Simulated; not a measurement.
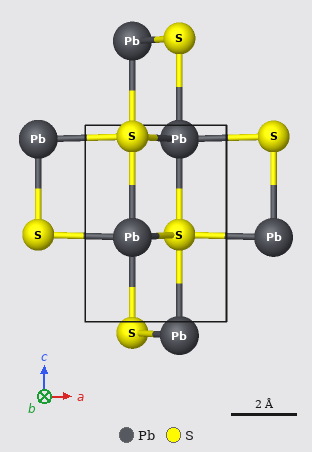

Solid PbS (a generated structure, set up in P6_3mc), before the relaxation. The picture is a ball-and-stick view of the cell of the calculation, seen along the b axis.

Method: DFT PBE, scalar-relativistic, plane waves, PAW; settings changed.

Input file:
```yaml
crystal:
  lattice:
    - [5.0235037649, 0.0, 0.0]
    - [-2.5117518824, 4.3504818764, 0.0]
    - [0.0, 0.0, 6.0495187252]
  atoms:
    - { symbol: Pb, position: [0.3333333333, 0.6666666667, 0.4296344109] }
    - { symbol: Pb, position: [0.6666666667, 0.3333333333, 0.9296344109] }
    - { symbol: S, position: [0.3333333333, 0.6666666667, 0.9435005191] }
    - { symbol: S, position: [0.6666666667, 0.3333333333, 0.4435005191] }
basis:
  ecutwfc: 420
kpoints:
  mp_grid: { grid: [6, 6, 6] }
hamiltonian:
  xc: pbe
scf:
  occupations: { method: gaussian, width: 0.02 }
  mixing: { algorithm: anderson, beta: 0.7, ndim: 4 }
output:
  forces: true
  eigenvalues: true
  stress: true
relax:
  adjacent_minimum: "off"
  f_tol: 0.01
  max_steps: 80
  cell: { stress_tol: 0.05 }
```

Command:
```bash
dft run input.yaml --threads 1 --pin off --max-ram 2560MiB --backend cpu --events-out ev --progress --plain --runs-dir out
```

**Predict the outcome.**

The largest moves relative to the cell, 0.043 Å, are those of Pb1, Pb2, S3 and S4. S4 goes along −c. Largest moves by element: S 0.043 Å, Pb 0.043 Å. The drawn cell changes as follows: a = b 5.024 → 5.031 Å (+0.2 %), c 6.050 → 6.022 Å (−0.5 %); the volume changes by −0.2 %. Some distances before and after: Pb1–S3 3.109 → 3.009 Å, Pb1–S3 (another image) 2.941 → 3.013 Å. The space group (tolerance 0.01 Å) goes from P6_3mc (No. 186) to P6_3/mmc (No. 194). The energy falls by 0.3 meV per atom in 5 accepted moves (6 points after the start). Largest force component: 0.0089 eV/Å at the start, 0.00023 eV/Å at the end. The pressure goes from 0.00 to 0.00 GPa. At 1 point the geometry stayed and the basis and grid were re-selected for the new cell (energy shift of less than 0.05 meV per atom at most each time). The run took 100 s on 1 thread of Intel(R) Xeon(R) Processor @ 2.50GHz (Skylake/Cascade Lake), with other jobs on the host, peak memory 0.41 GiB.

Final geometry:

```
Pb S
1.0
     5.03115    0.00000    0.00000
    -2.51558    4.35711    0.00000
     0.00000    0.00000    6.02168
Pb S
2 2
Direct
  0.33333 0.66667 0.43671
  0.66667 0.33333 0.93671
  0.33333 0.66667 0.93642
  0.66667 0.33333 0.43642
```
